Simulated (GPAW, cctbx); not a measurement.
# Spherical atoms fitted to a bonded crystal: TaO₂

TaO₂ in the tetragonal space group P4₂/mnm; a = 4.956 Å and c = 2.942 Å. X-ray intensities were simulated from a density by PBE in GPAW (a 550 eV cutoff and 4 × 4 × 6 k-points), with known thermal motion and noise (60,000 counts for the strongest reflection, and 1.5 % on top), and then refined in cctbx with spherical atoms, as is usual. The goodness of fit tells how far the misfit exceeds the noise, for three ranges of the data; d is the spacing of the reflecting planes.

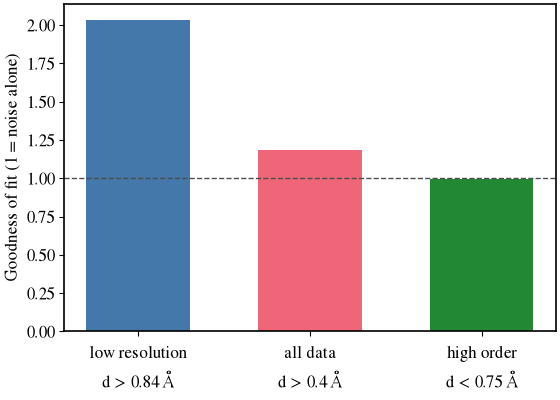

With the low-resolution data alone the goodness of fit is 2.0, with the high-order data 1.0. Electrons moved by bonding scatter mostly to low angles, and spherical atoms can't follow them there. In all three fits the displacement parameters stay within 5 % or three standard uncertainties of the true ones.

The structure is taken as given: this run doesn't tell whether it is the form that the compound takes at room conditions.

Measured cost of the runs behind these results (TaO2), on shared hosts:

| program | run | level | atoms | k-mesh | cutoff | hardware | runs | wall time |
| --- | --- | --- | --- | --- | --- | --- | --- | --- |
| GPAW | SCF and density | PBE | 6 | 6×4×4 | 550 eV | 4 MPI ranks of Arm Neoverse V2 | 1 | 13 s |
| cctbx | simulated reflections | – | – | – | – | 1 thread of Arm Neoverse V2 | 1 | 0.21 s |
| cctbx | refinement | – | – | – | – | 1 thread of Arm Neoverse V2 | 3 | 0.3 to 0.31 s each |

Each time is that of one step. Some steps read the files of earlier runs, which need not all be listed here.
